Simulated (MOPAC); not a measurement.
Optimise calculation, with input and output: Ge2BH6O

The run: optimise calculation of Ge2BH6O, multiplicity 2, SMILES [BH2][GeH][O][GeH3]. Method and program: PM6-DH+, unrestricted, dispersion DH+, COSMO solvent water (MOPAC 23.2.5).

The geometry comes from this level: GFN2-xTB.

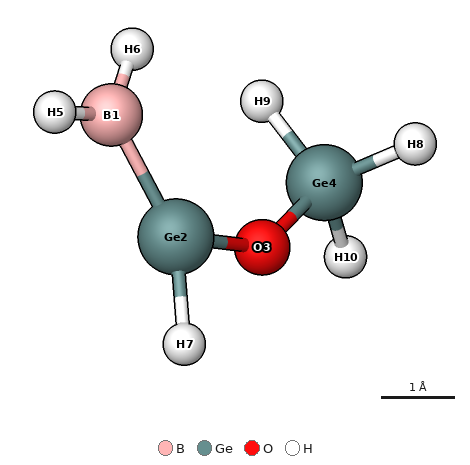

**Figure 1.** The structure (ball-and-stick view, seen at a tilt; atoms are numbered from 1 in the order of the input). Sticks mark near contacts.

Input (bge2h6o.mop):
```
PM6-DH+ CYCLES=30 ITRY=86 EPS=78.4 GNORM=0.05 EF AM1 AUX(PRECISION=6) T=10M THREADS=1
BGe2H6O, PM6-DH+

B -1.650960 1 1.510530 1 0.558870 1
Ge -0.058580 1 1.406980 1 -0.527520 1
O 0.922130 1 -0.074510 1 -0.573000 1
Ge 1.008960 1 -1.714120 1 -0.015440 1
H -2.253670 1 2.508520 1 0.562940 1
H -1.933440 1 0.556640 1 1.172760 1
H 0.828580 1 2.205290 1 -1.520800 1
H 0.267720 1 -2.558240 1 -1.011720 1
H 0.393500 1 -1.827190 1 1.351610 1
H 2.475760 1 -2.013890 1 0.002280 1
```

Hardware: 1 thread of Arm Neoverse N1, 98 GiB of memory available, shared host.

Command:
```bash
mopac bge2h6o.mop
```

Log:
```
MOPAC v23.2.5
AM1 CALCULATION RESULTS

 *  AM1        - The AM1 Hamiltonian to be used
 *  PM6-DH+    - CORRECT DISPERSION AND HYDROGEN BOND TERMS USING PM6-DH+
 *  EPS=78.4   - USE COSMO IMPLICIT SOLVATION MODEL
 *  EF         - USE EF ROUTINE FOR MINIMUM SEARCH
 *  THREADS=1  - MULTI-THREADING NOT USED
 *  CYCLES=    - DO A MAXIMUM OF 30 STEPS
 *  GNORM      - EXIT WHEN GRADIENT NORM DROPS BELOW 0.050
 *  ITRY=      - DO A MAXIMUM OF    86 ITERATIONS FOR SCF
 *  AUX        - OUTPUT AUXILIARY INFORMATION

           ONLY ONE OF MNDO, MNDOD, AM1, PM3, RM1, PM6, PM7, PM8, AND INDO ALLOWED

          IMPOSSIBLE OPTION REQUESTED
 *
 *  Errors detected in keywords.  Job stopped here to avoid wasting time.
 *

 *                                                                            *
 *     Error and normal termination messages reported in this calculation     *
 *                                                                            *
 * IMPOSSIBLE OPTION REQUESTED                                                *
 * JOB ENDED NORMALLY                                                         *
 *                                                                            *

 TOTAL JOB TIME:             0.00 SECONDS

 == MOPAC DONE ==
```

What the run reported:

```tsv
quantity	value
outcome	refused by the program
```

Diagnosis:

Some settings of this run were drawn to be unusual or wrong. The program refused the input: “IMPOSSIBLE OPTION REQUESTED”
